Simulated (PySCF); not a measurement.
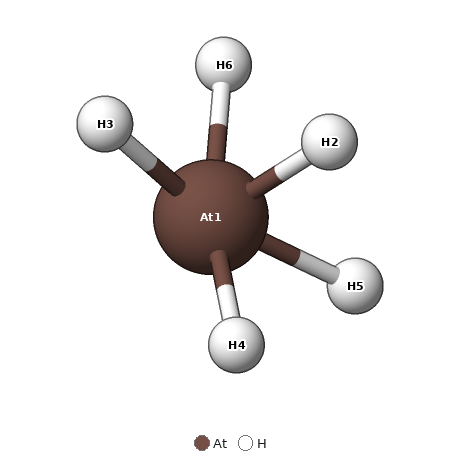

Rigid scan of AtH₅, singlet, from a minimum of the shape that electron-pair counting expects: all bonds to atom 1 scaled (atom 1 is the central atom). PBE0/def2-TZVP (ECP) with PySCF, restricted determinant, no spin-orbit coupling; energies counted from the minimum. Splines pass through the computed points.

What does it cost to go to either end of the scan?

Answer. 181.9 kJ/mol at 0.88 and 489.8 kJ/mol at 1.35.

What values does the calculation give?

Answer. In kJ/mol:
```csv
scale of the bond length,PBE0
0.88,181.9
0.92,72.4
0.96,16.3
1.00,0.0
1.04,13.2
1.08,47.8
1.14,126.6
1.22,259.2
1.35,489.8
```

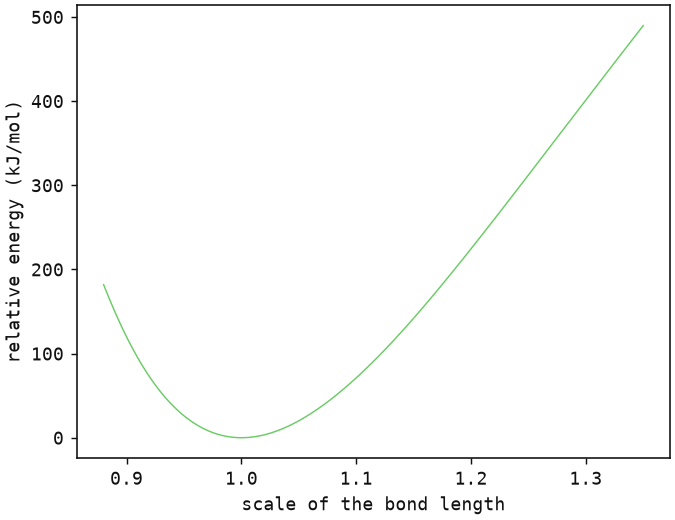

Known limits of this run: spin-orbit coupling is left out, and with At it can shift these values.

Timing: the PySCF run behind this (6 atoms in its input) needed 9.3 s of wall time on 2 threads of Arm Neoverse V1. The host was shared, so the time is rough.
